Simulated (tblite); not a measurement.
**Geometry relaxation, with input and output: CH10O3Si3**

- system: CH10O3Si3, SMILES [SiH3]OC(O[SiH3])O[SiH3]
- method: GFN2-xTB geometry optimisation, gas phase (tblite 0.8.0)

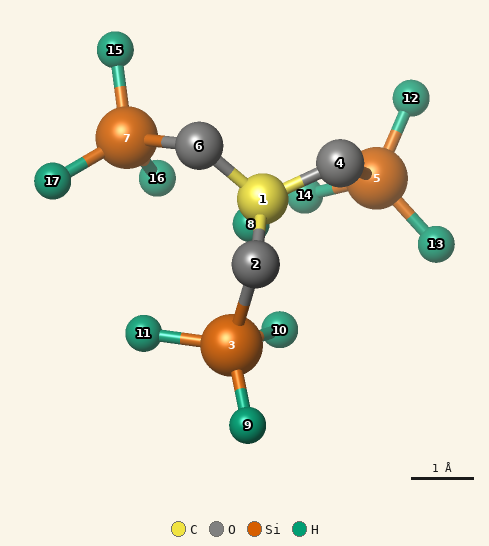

The starting structure (ball-and-stick view, seen at a tilt; atoms are numbered from 1 in the order of the input).

## Results in brief

| quantity | value |
| --- | --- |
| outcome | converged |
| total energy | −675.7525 eV |
| hardware | 1 CPU thread, shared host |
| wall time | 11 s |
| peak memory | 0.18 GiB |

## Input file
```
{"job": {"kind": "relax", "xc": "GFN2-xTB", "basis": "xTB"}, "charge": 0, "multiplicity": 1}
C     -0.235544    -0.105189    -0.982728
O     -1.144254    -1.142208    -1.050569
Si    -1.435899    -1.493782     0.620626
O     -0.680644     1.084252    -1.539931
Si    -0.737778     2.231619    -0.233957
O      0.944366    -0.589089    -1.510576
Si     2.198903    -0.739426    -0.394346
H     -0.060225     0.105775     0.103182
H     -2.681390    -2.250446     0.807818
H     -1.406557    -0.175975     1.297224
H     -0.232412    -2.229930     1.084603
H     -0.108373     3.468818    -0.750851
H     -2.113094     2.410583     0.174605
H      0.112592     1.688933     0.797146
H      3.364458    -0.062575    -0.963776
H      1.802701    -0.062270     0.853067
H      2.403744    -2.148465    -0.082256
```

The first line tells a small driver script what to run in tblite; the rest is the geometry in Å.

Run as:
```bash
OMP_NUM_THREADS=1 python <driver script> task.json out
```

## Log
```
step      E/eV     max force
  0    -673.62966    2.498
  1    -673.91484    1.431
  2    -674.07108    0.760
  3    -674.12106    0.758
  4    -674.27132    0.746
  5    -674.33411    0.718
  6    -674.47372    0.938
  7    -674.57440    0.981
  8    -674.67746    1.077
  9    -674.77170    1.029
 10    -674.87111    0.826
 11    -674.97307    0.832
 12    -675.05534    0.769
 13    -675.10313    0.577
 14    -675.14837    0.479
 15    -675.19571    0.527
 16    -675.23837    0.529
 17    -675.27142    0.392
 18    -675.29206    0.306
 19    -675.30561    0.297
 20    -675.31879    0.303
 21    -675.33091    0.355
 22    -675.34190    0.227
 23    -675.34903    0.155
 24    -675.35370    0.126
 25    -675.35569    0.132
 26    -675.35855    0.115
 27    -675.36028    0.118
 28    -675.36231    0.098
 29    -675.36413    0.099
 30    -675.36556    0.085
 31    -675.36625    0.067
 32    -675.36672    0.064
 33    -675.36740    0.070
 34    -675.36853    0.095
 35    -675.37006    0.101
 36    -675.37147    0.077
 37    -675.37233    0.058
 38    -675.37285    0.048
 39    -675.37352    0.066
 40    -675.37467    0.085
 41    -675.37658    0.121
 42    -675.37947    0.146
 43    -675.38294    0.140
 44    -675.38612    0.134
 45    -675.38798    0.085
 46    -675.38908    0.098
 47    -675.39070    0.120
 48    -675.39338    0.149
 49    -675.39942    0.183
 50    -675.40281    0.156
 51    -675.40569    0.105
 52    -675.40715    0.100
 53    -675.40880    0.116
 54    -675.41149    0.127
 55    -675.41480    0.110
 56    -675.41916    0.144
 57    -675.42224    0.124
 58    -675.42445    0.094
 59    -675.42627    0.136
 60    -675.42831    0.097
 61    -675.43034    0.095
 62    -675.43260    0.105
 63    -675.43447    0.128
 64    -675.43765    0.141
 65    -675.44145    0.164
 66    -675.44680    0.192
 67    -675.45236    0.180
 68    -675.45600    0.217
 69    -675.46061    0.205
 70    -675.46511    0.156
 71    -675.46988    0.142
 72    -675.47798    0.197
 73    -675.48391    0.216
 74    -675.49309    0.245
 75    -675.50350    0.230
 76    -675.51229    0.295
 77    -675.51409    0.280
 78    -675.52347    0.244
 79    -675.52766    0.198
 80    -675.53253    0.143
 81    -675.53573    0.154
 82    -675.53945    0.170
 83    -675.54380    0.119
 84    -675.54713    0.109
 85    -675.54875    0.088
 86    -675.54956    0.076
 87    -675.55007    0.056
 88    -675.55058    0.042
 89    -675.55108    0.064
 90    -675.55171    0.051
 91    -675.55241    0.061
 92    -675.55351    0.076
 93    -675.55502    0.096
 94    -675.55661    0.081
 95    -675.55817    0.087
 96    -675.55989    0.106
 97    -675.56207    0.100
 98    -675.56506    0.129
 99    -675.56911    0.148
100    -675.57361    0.226
101    -675.58028    0.205
102    -675.58771    0.254
103    -675.59951    0.282
104    -675.60586    0.257
105    -675.61311    0.219
106    -675.61833    0.193
107    -675.62323    0.170
108    -675.62853    0.205
109    -675.63537    0.200
110    -675.64299    0.232
111    -675.64756    0.180
112    -675.65081    0.166
113    -675.65366    0.111
114    -675.65514    0.117
115    -675.65699    0.126
116    -675.65940    0.113
117    -675.66193    0.125
118    -675.66541    0.102
119    -675.66751    0.118
120    -675.66916    0.126
121    -675.67095    0.120
122    -675.67315    0.119
123    -675.67564    0.131
124    -675.67822    0.151
125    -675.68121    0.204
126    -675.68464    0.146
127    -675.68902    0.125
128    -675.69371    0.140
129    -675.69692    0.125
130    -675.70029    0.111
131    -675.70295    0.145
132    -675.70373    0.214
133    -675.70848    0.119
134    -675.71099    0.092
135    -675.71596    0.125
136    -675.71892    0.121
137    -675.72191    0.131
138    -675.72465    0.108
139    -675.72772    0.113
140    -675.73030    0.119
141    -675.73298    0.109
142    -675.73422    0.154
143    -675.73530    0.098
144    -675.73611    0.069
145    -675.73724    0.077
146    -675.73811    0.068
147    -675.73920    0.061
148    -675.73983    0.052
149    -675.74044    0.059
150    -675.74099    0.060
151    -675.74146    0.049
152    -675.74192    0.054
153    -675.74247    0.055
154    -675.74304    0.045
155    -675.74348    0.039
156    -675.74377    0.038
157    -675.74404    0.049
158    -675.74437    0.051
159    -675.74480    0.058
160    -675.74531    0.060
161    -675.74582    0.056
162    -675.74621    0.043
163    -675.74648    0.034
164    -675.74669    0.029
165    -675.74688    0.030
166    -675.74706    0.031
167    -675.74722    0.033
168    -675.74737    0.033
169    -675.74752    0.028
170    -675.74765    0.021
171    -675.74777    0.025
172    -675.74787    0.027
173    -675.74798    0.026
174    -675.74812    0.029
175    -675.74834    0.038
176    -675.74863    0.042
177    -675.74891    0.044
178    -675.74912    0.033
179    -675.74927    0.031
180    -675.74940    0.034
181    -675.74953    0.024
182    -675.74964    0.022
183    -675.74973    0.022
184    -675.74980    0.023
185    -675.74987    0.023
186    -675.74994    0.022
187    -675.75000    0.017
188    -675.75005    0.013
189    -675.75007    0.011
190    -675.75009    0.015
191    -675.75012    0.016
192    -675.75015    0.013
193    -675.75018    0.010
194    -675.75020    0.011
195    -675.75021    0.010
196    -675.75023    0.011
197    -675.75025    0.013
198    -675.75027    0.013
199    -675.75030    0.014
200    -675.75034    0.016
201    -675.75034    0.016
202    -675.75160    0.034
203    -675.75196    0.058
204    -675.75232    0.018
205    -675.75239    0.025
206    -675.75249    0.008
207    -675.75249    0.006
```

## Trajectory as extended XYZ (Å, eV, eV/Å), 6 of the 27 frames kept, from step=0 to step=207
```
17
Properties=species:S:1:pos:R:3:forces:R:3 step=0 energy=-673.62966
C    -0.2355   -0.1052   -0.9827    0.3270  -0.5140  -0.3820
O    -1.1443   -1.1422   -1.0506   -0.7830   0.4150   2.3350
Si   -1.4359   -1.4938    0.6206   -0.0500  -0.5820  -1.0190
O    -0.6806    1.0843   -1.5399    0.4830   0.2310   2.1790
Si   -0.7378    2.2316   -0.2340    0.0370   0.5130  -2.1800
O     0.9444   -0.5891   -1.5106    0.8640   0.7660   1.1580
Si    2.1989   -0.7394   -0.3943   -0.2610   0.0850  -0.8930
H    -0.0602    0.1058    0.1032    0.3770  -0.5620  -1.3430
H    -2.6814   -2.2504    0.8078    0.3150   0.2740  -0.3600
H    -1.4066   -0.1760    1.2972   -0.6730  -0.4410   0.2450
H    -0.2324   -2.2299    1.0846   -0.3440   0.0730  -0.0810
H    -0.1084    3.4688   -0.7509   -0.2420  -0.4320   0.0000
H    -2.1131    2.4106    0.1746   -0.2140  -0.0820   0.0440
H     0.1126    1.6889    0.7971    0.1870   0.4620   0.5250
H     3.3645   -0.0626   -0.9638   -0.1900  -0.0800  -0.0750
H     1.8027   -0.0623    0.8531    0.2130  -0.0540  -0.0370
H     2.4037   -2.1485   -0.0823   -0.0450  -0.0710  -0.1160
17
Properties=species:S:1:pos:R:3:forces:R:3 step=40 energy=-675.37467
C    -0.0230    0.0356   -0.3924   -0.0380   0.0000   0.0250
O    -1.1416   -0.7445   -0.4479    0.0230   0.0170   0.0440
Si   -1.7299   -1.7474    0.6913   -0.0400   0.0340  -0.0100
O    -0.2537    1.2202   -1.0164    0.0610  -0.0330  -0.0260
Si   -0.8358    2.6070   -0.3991    0.0360  -0.0680  -0.0060
O     0.9988   -0.6028   -1.0176   -0.0450   0.0090   0.0720
Si    2.5341   -0.9073   -0.5843   -0.0440   0.0090  -0.0240
H     0.2488    0.2322    0.6704   -0.0030  -0.0530  -0.0500
H    -2.7457   -2.4354   -0.0880    0.0270   0.0450  -0.0050
H    -2.2772   -0.9484    1.7971    0.0440  -0.0250  -0.0140
H    -0.6971   -2.6400    1.2244    0.0120   0.0160  -0.0090
H    -0.4622    3.4992   -1.4784    0.0110   0.0520  -0.0480
H    -2.2734    2.5193   -0.1626   -0.0710  -0.0180   0.0400
H    -0.1514    2.8922    0.8671   -0.0180   0.0240   0.0230
H     3.3303   -0.2712   -1.6236    0.0590   0.0050  -0.0080
H     2.8394   -0.3554    0.7392   -0.0250   0.0230   0.0060
H     2.6300   -2.3626   -0.5500    0.0110  -0.0370  -0.0100
17
Properties=species:S:1:pos:R:3:forces:R:3 step=80 energy=-675.53253
C     0.1626    0.1007    0.2192    0.0470  -0.0710  -0.0150
O    -1.1440   -0.2476    0.3345    0.0660   0.0910  -0.0160
Si   -1.8402   -1.6848    0.6593    0.0220  -0.0560   0.1100
O     0.2759    1.1759   -0.6103   -0.0280  -0.0220   0.0570
Si   -0.7952    2.4144   -0.6573    0.0210   0.0680  -0.0630
O     0.8997   -0.9449   -0.2489    0.0310   0.0290  -0.0090
Si    2.4835   -0.8566   -0.6622   -0.0970   0.0590   0.0870
H     0.5538    0.3826    1.2253   -0.0490   0.0300   0.0040
H    -2.9498   -1.6602   -0.2846   -0.0500  -0.0390   0.0100
H    -2.2588   -1.5763    2.0631   -0.0110  -0.0630  -0.0390
H    -0.9562   -2.8339    0.4868   -0.0200   0.0420  -0.0250
H    -0.2851    3.0281   -1.8748   -0.0190   0.0110  -0.0270
H    -2.2007    2.0097   -0.7275    0.1280  -0.0050  -0.0160
H    -0.5906    3.2770    0.5139   -0.0260  -0.0700   0.0340
H     2.7139    0.2249   -1.6169    0.0300  -0.0970  -0.0490
H     3.2797   -0.5919    0.5456   -0.0130  -0.0020  -0.0180
H     2.6421   -2.2264   -1.1359   -0.0320   0.0940  -0.0240
17
Properties=species:S:1:pos:R:3:forces:R:3 step=128 energy=-675.69371
C     0.1195    0.1985    0.5370   -0.0550  -0.0640   0.0370
O    -1.2144   -0.0801    0.4528    0.0330   0.0230  -0.0450
Si   -1.7215   -1.6414    0.6079    0.0360   0.0140  -0.0340
O     0.4681    1.2465   -0.2603   -0.0140  -0.1010   0.0950
Si   -0.6335    2.3212   -0.8304    0.0020   0.0200   0.0320
O     0.8428   -0.9126    0.2228   -0.0650   0.0220  -0.0360
Si    2.2409   -0.8304   -0.6264    0.1100  -0.0610  -0.0160
H     0.3479    0.4658    1.5949    0.0150   0.0700  -0.0420
H    -3.1532   -1.3630    0.6121    0.0460   0.0220   0.0650
H    -1.1642   -2.1903    1.8476   -0.1030   0.0100  -0.0310
H    -1.3575   -2.5052   -0.5167    0.0450   0.0890   0.0020
H     0.3014    3.2309   -1.4815    0.0290  -0.0300   0.0090
H    -1.5594    1.7081   -1.7780   -0.0380  -0.0190   0.0340
H    -1.3168    2.9364    0.3071   -0.0680  -0.0100  -0.0400
H     2.1187   -0.1530   -1.9143   -0.0250  -0.0260   0.0060
H     3.2484   -0.1686    0.2057    0.0100   0.0130  -0.0340
H     2.4234   -2.2722   -0.7510    0.0430   0.0290  -0.0040
17
Properties=species:S:1:pos:R:3:forces:R:3 step=168 energy=-675.74737
C     0.2267    0.2311    0.7506   -0.0070  -0.0110   0.0010
O    -1.1189    0.0196    0.7626    0.0030  -0.0040   0.0000
Si   -1.7585   -1.4776    0.5325    0.0190   0.0050  -0.0020
O     0.5448    1.2937   -0.0400   -0.0160   0.0020   0.0120
Si   -0.6226    2.1142   -0.8574    0.0070   0.0140   0.0010
O     0.8868   -0.8928    0.3439   -0.0030  -0.0100   0.0130
Si    2.1992   -0.8124   -0.6417   -0.0310   0.0090  -0.0070
H     0.5502    0.4671    1.7886    0.0050   0.0040  -0.0160
H    -3.1493   -1.0929    0.7415    0.0150  -0.0130  -0.0090
H    -1.2441   -2.4032    1.5388   -0.0040  -0.0060   0.0010
H    -1.5023   -1.9890   -0.8143    0.0030   0.0150   0.0120
H     0.2715    3.0703   -1.4965    0.0010   0.0080  -0.0060
H    -1.3237    1.2625   -1.8181    0.0030   0.0010  -0.0070
H    -1.5677    2.7241    0.0742    0.0050   0.0010  -0.0020
H     1.8624   -0.3171   -1.9758   -0.0080  -0.0110   0.0070
H     3.2291    0.0291   -0.0349    0.0030  -0.0070   0.0030
H     2.5068   -2.2363   -0.6247    0.0060   0.0040   0.0010
17
Properties=species:S:1:pos:R:3:forces:R:3 step=207 energy=-675.75249
C     0.2199    0.2422    0.8019    0.0010   0.0000   0.0000
O    -1.1212    0.0037    0.7435   -0.0010   0.0000   0.0000
Si   -1.7113   -1.5037    0.4576    0.0010   0.0020   0.0010
O     0.5636    1.2823   -0.0099   -0.0040   0.0020  -0.0020
Si   -0.5758    2.1630   -0.8028   -0.0010  -0.0020   0.0020
O     0.9266   -0.8786    0.4800   -0.0010   0.0010   0.0000
Si    2.1190   -0.8441   -0.6508    0.0010  -0.0010  -0.0010
H     0.4750    0.5220    1.8472    0.0000   0.0000   0.0000
H    -3.1210   -1.1518    0.5638   -0.0030   0.0010   0.0000
H    -1.2571   -2.4322    1.4892    0.0010  -0.0020   0.0020
H    -1.3486   -1.9925   -0.8724    0.0010  -0.0010  -0.0030
H     0.3465    3.1049   -1.4235   -0.0010  -0.0010   0.0000
H    -1.3087    1.3596   -1.7819    0.0030   0.0030   0.0040
H    -1.4958    2.7803    0.1494    0.0040  -0.0030  -0.0040
H     1.6044   -0.5260   -1.9828    0.0000   0.0000   0.0010
H     3.1617    0.1020   -0.2618   -0.0010  -0.0010  -0.0010
H     2.5133   -2.2405   -0.5175    0.0000   0.0020   0.0000
```

Hardware used: one thread of Intel Xeon Platinum 8259CL. The machine was shared with other jobs.
